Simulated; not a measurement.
# Nudged elastic band of SiH4O2

SiH4O2, computed with RKS B3LYP-D4/def2-SVP.

One setting was made poor on purpose. It belongs to a series of runs on one base structure; here: band between the two ends. Figures and captions count atoms from 1; the log counts them from 0 in places.

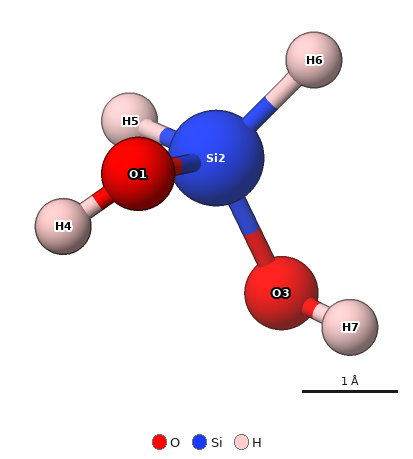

**Figure 1.** The structure as given in the input (ball-and-stick view, seen at a tilt; atoms are numbered from 1 in the order of the input).

## Key numbers

| quantity | value |
| --- | --- |
| outcome | converged |
| highest image above the start | 0.092 eV |
| highest image above the end | 0.029 eV |
| hardware | 1 thread of Arm Neoverse V1, 24 GiB of memory available, shared host |
| wall time | 58 s |
| peak memory | 0.12 GiB |

## Remarks

A deliberately poor setting: loose force. Whether the highest image is a saddle point, and of what order, was not checked.

## Input file
```yaml
crystal:
  periodic: [false, false, false]
  atoms:
    - { symbol: O, position_ang: [-1.429753, -0.133901, 0.270618] }
    - { symbol: Si, position_ang: [0.121415, 0.414769, 0.014857] }
    - { symbol: O, position_ang: [1.197631, -0.807662, -0.330265] }
    - { symbol: H, position_ang: [-1.882901, -0.52445, -0.486611] }
    - { symbol: H, position_ang: [0.197408, 1.306801, -1.170938] }
    - { symbol: H, position_ang: [0.47153, 1.112347, 1.279177] }
    - { symbol: H, position_ang: [1.385971, -1.436004, 0.377462] }
basis:
  gaussian: { orbitals: def2-SVP }
hamiltonian:
  xc: b3lyp
  dispersion: d4
neb:
  order_check: false
  images: 5
  f_tol: 0.2
  max_iterations: 60
  initial_path: idpp
  final_atoms:
    - { symbol: O, position_ang: [-1.47189531, -0.07837953, 0.27691044] }
    - { symbol: Si, position_ang: [0.11573694, 0.40114808, 0.14777446] }
    - { symbol: O, position_ang: [1.211456, -0.83652814, 0.33820743] }
    - { symbol: H, position_ang: [-1.87704814, -0.52840906, -0.47285977] }
    - { symbol: H, position_ang: [0.3327946, 1.0416338, -1.18766018] }
    - { symbol: H, position_ang: [0.34480968, 1.32820208, 1.27415012] }
    - { symbol: H, position_ang: [1.40544723, -1.39576723, -0.42222249] }
```

Command:
```bash
dft run input.yaml --threads 1 --pin off --max-ram 2048MiB --backend cpu --events-out ev --progress --plain --runs-dir out
```

## The program's output
```
Engine: dft, aarch64-unknown-linux-gnu
Functional definition: B3LYP
  parameter a0 = 0.2
  parameter ax = 0.72
  parameter ac = 0.81
  exchange = (1 - a0 - ax)*slater_x + ax*b88_x + a0*exact_x
  correlation = (1 - ac)*vwn_rpa_c + ac*lyp_c
670 factors; integrals over basis functions are off by at most 4.0e-4 eV
mean field evaluation 1: about -12026.3399 eV, gradient 6.6e1 eV
mean field evaluation 2: about -12013.1513 eV, gradient 1.1e2 eV
mean field evaluation 4: about -12033.8100 eV, gradient 1.1e0 eV
mean field evaluation 8: about -12033.8115 eV, gradient 8.8e-3 eV
mean field -12033.81149116 eV, -442.2344154896 hartree, gradient 3.8e-5 eV, S^2 0.000000; 0 other end points of the search recorded, 0 dependent functions left out
the calculation of the forces begins
reference -12033.81169425 eV, -442.2344229532 hartree; 17, 17 occupied and 49, 49 virtual orbitals, 670 factors
670 factors; integrals over basis functions are off by at most 4.6e-4 eV
mean field evaluation 16: about -12033.6897 eV, gradient 4.6e0 eV
mean field -12033.74899105 eV, -442.2321186529 hartree, gradient 4.6e-5 eV, S^2 0.000000; 0 other end points of the search recorded, 0 dependent functions left out
[... from here on the field's lines of each further geometry are left out, up to the last ...]
NEB iter   1: max|band force component| = 5.647e-1 eV/Å  barrier→ = 0.2214 eV  barrier← = 0.1587 eV  Δτ_max = 0.0608 Å  (152 SCF iters)
NEB iter   2: max|band force component| = 4.305e-1 eV/Å  barrier→ = 0.1768 eV  barrier← = 0.1141 eV  CI = image 3  Δτ_max = 0.0496 Å  (116 SCF iters)
NEB iter   3: max|band force component| = 4.726e-1 eV/Å  barrier→ = 0.1597 eV  barrier← = 0.0970 eV  CI = image 3  Δτ_max = 0.0250 Å  (116 SCF iters)
NEB iter   4: max|band force component| = 4.739e-1 eV/Å  barrier→ = 0.1486 eV  barrier← = 0.0859 eV  CI = image 3  Δτ_max = 0.0502 Å  (117 SCF iters)
NEB iter   5: max|band force component| = 4.285e-1 eV/Å  barrier→ = 0.1245 eV  barrier← = 0.0618 eV  CI = image 3  Δτ_max = 0.1009 Å  (115 SCF iters)
the calculation of the forces begins
reference -12033.74606997 eV, -442.2320113055 hartree; 17, 17 occupied and 49, 49 virtual orbitals, 670 factors
670 factors; integrals over basis functions are off by at most 4.2e-4 eV
mean field evaluation 288: about -12033.7195 eV, gradient 1.6e-1 eV
mean field -12033.71950692 eV, -442.2310351313 hartree, gradient 1.9e-5 eV, S^2 0.000000; 1 other end points of the search recorded, 0 dependent functions left out
the calculation of the forces begins
reference -12033.71971179 eV, -442.2310426601 hartree; 17, 17 occupied and 49, 49 virtual orbitals, 670 factors
NEB iter   6: max|band force component| = 1.617e-1 eV/Å  barrier→ = 0.0917 eV  barrier← = 0.0290 eV  CI = image 3  Δτ_max = 0.0000 Å  (234 SCF iters)
```

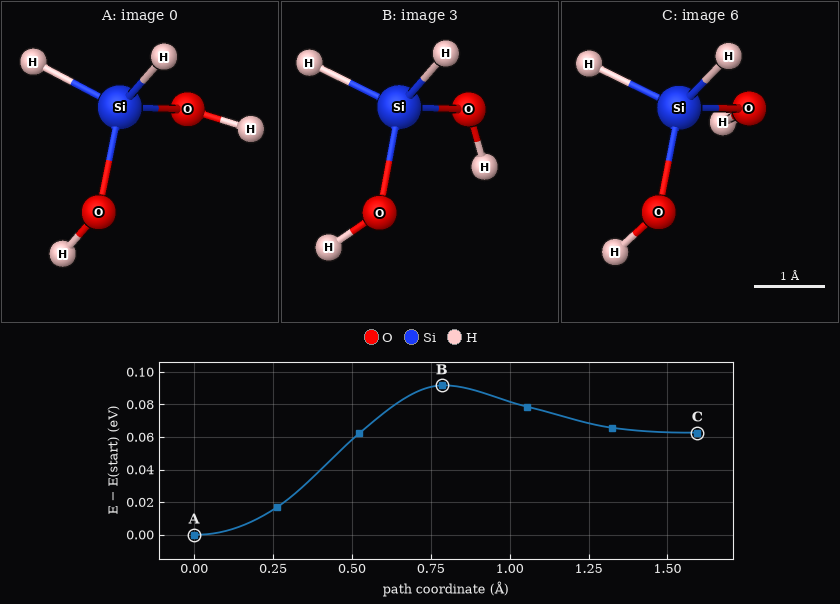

**Figure 2.** Images of the last band (counted from 0; ball-and-stick, seen at a tilt) above the energy along the path; the line is a cubic interpolation that uses the forces. The highest image is number 3, 0.092 eV above the start and 0.029 eV above the end (the climbing image); the end lies 0.063 eV above the start. The path is 1.59 Å long. The band converged in 6 iterations.

```
Total energy: -12033.87131836 eV, -442.2366140988 hartree
Atom 0 at    -1.342611    -0.251036     0.321765 Å, force     0.044619    -0.018088    -0.010841 eV/Å
Atom 1 at     0.149158     0.450254     0.068541 Å, force    -0.079065     0.009275     0.039562 eV/Å
Atom 2 at     1.370745    -0.671978     0.029326 Å, force     0.145612     0.083248    -0.022570 eV/Å
Atom 3 at    -1.830745    -0.551915    -0.452584 Å, force    -0.016095     0.007050    -0.012162 eV/Å
Atom 4 at     0.137673     1.211938    -1.215201 Å, force     0.003868    -0.019700    -0.011823 eV/Å
Atom 5 at     0.394620     1.357834     1.212892 Å, force     0.005774     0.006877     0.009339 eV/Å
Atom 6 at     1.182460    -1.613198    -0.010439 Å, force    -0.104714    -0.068662     0.008495 eV/Å
Dipole moment:    -0.215905    -0.299073    -0.291681 e Å
this run last wrote the band of iteration 6 to [file]
```

## The last band as extended XYZ (Å, eV, eV/Å)
```
7
Properties=species:S:1:pos:R:3:forces:R:3 image=0 energy=-12033.96280
O    -1.4298   -0.1339    0.2706    0.0081  -0.0024  -0.0067
Si    0.1214    0.4148    0.0149   -0.0049   0.0000  -0.0042
O     1.1976   -0.8077   -0.3303    0.0012  -0.0035   0.0087
H    -1.8829   -0.5244   -0.4866   -0.0033   0.0015   0.0065
H     0.1974    1.3068   -1.1709    0.0008   0.0033   0.0010
H     0.4715    1.1123    1.2792   -0.0016   0.0013  -0.0001
H     1.3860   -1.4360    0.3775   -0.0003  -0.0002  -0.0053
7
Properties=species:S:1:pos:R:3:forces:R:3 image=1 energy=-12033.94607
O    -1.3759   -0.1986    0.3028   -0.0106   0.0305  -0.0144
Si    0.1384    0.4397    0.0300    0.0172   0.0011   0.0105
O     1.2703   -0.7395   -0.2873   -0.0583  -0.0215  -0.0741
H    -1.8438   -0.5605   -0.4590   -0.0003  -0.0174  -0.0036
H     0.1720    1.3159   -1.1703    0.0043   0.0062  -0.0048
H     0.4442    1.2015    1.2679    0.0035  -0.0369   0.0196
H     1.2560   -1.5266    0.2703    0.0442   0.0380   0.0668
7
Properties=species:S:1:pos:R:3:forces:R:3 image=2 energy=-12033.90047
O    -1.3378   -0.2518    0.3184   -0.0240  -0.0211  -0.0501
Si    0.1483    0.4484    0.0451    0.1148   0.0110   0.0908
O     1.3527   -0.6857   -0.1533   -0.0917   0.0055  -0.1470
H    -1.8357   -0.5533   -0.4501   -0.0038  -0.0234  -0.0055
H     0.1433    1.2784   -1.1911   -0.0018   0.0000  -0.0049
H     0.4077    1.2835    1.2441    0.0035  -0.0083   0.0113
H     1.1829   -1.5877    0.1412    0.0030   0.0363   0.1053
7
Properties=species:S:1:pos:R:3:forces:R:3 image=3 energy=-12033.87111
O    -1.3426   -0.2510    0.3218    0.0446  -0.0181  -0.0108
Si    0.1492    0.4503    0.0685   -0.0791   0.0093   0.0396
O     1.3707   -0.6720    0.0293    0.1456   0.0832  -0.0226
H    -1.8307   -0.5519   -0.4526   -0.0161   0.0070  -0.0122
H     0.1377    1.2119   -1.2152    0.0039  -0.0197  -0.0118
H     0.3946    1.3578    1.2129    0.0058   0.0069   0.0093
H     1.1825   -1.6132   -0.0104   -0.1047  -0.0687   0.0085
7
Properties=species:S:1:pos:R:3:forces:R:3 image=4 energy=-12033.88413
O    -1.3480   -0.2543    0.3268   -0.0081  -0.0558  -0.0134
Si    0.1513    0.4300    0.0895    0.1032   0.0446   0.0812
O     1.3789   -0.6912    0.2073   -0.1603   0.0172  -0.0135
H    -1.8590   -0.4823   -0.4572   -0.0319   0.0043  -0.0077
H     0.1570    1.1013   -1.2470    0.0068  -0.0292  -0.0077
H     0.3925    1.3962    1.1829    0.0178   0.0308  -0.0142
H     1.1887   -1.5677   -0.1480    0.0726  -0.0119  -0.0248
7
Properties=species:S:1:pos:R:3:forces:R:3 image=5 energy=-12033.89713
O    -1.4072   -0.1531    0.3366   -0.0113  -0.0135  -0.0037
Si    0.1401    0.4159    0.1066    0.0202   0.0145   0.0413
O     1.3059   -0.7537    0.3125   -0.0534   0.0086  -0.0265
H    -1.8885   -0.4788   -0.4318   -0.0099   0.0048  -0.0046
H     0.2264    1.0116   -1.2637    0.0065  -0.0241  -0.0038
H     0.4044    1.4095    1.1671    0.0111   0.0098  -0.0002
H     1.2802   -1.5194   -0.2730    0.0368  -0.0002  -0.0025
7
Properties=species:S:1:pos:R:3:forces:R:3 image=6 energy=-12033.90010
O    -1.4643   -0.0653    0.3167    0.0001  -0.0013  -0.0005
Si    0.1259    0.3956    0.1550    0.0006   0.0011  -0.0010
O     1.2085   -0.8615    0.2832    0.0011   0.0003  -0.0003
H    -1.8966   -0.4904   -0.4324   -0.0012   0.0006   0.0001
H     0.3149    1.0669   -1.1695   -0.0006   0.0007   0.0006
H     0.3996    1.2903    1.2974    0.0001  -0.0001   0.0001
H     1.3732   -1.4037   -0.4962   -0.0002  -0.0013   0.0010
```
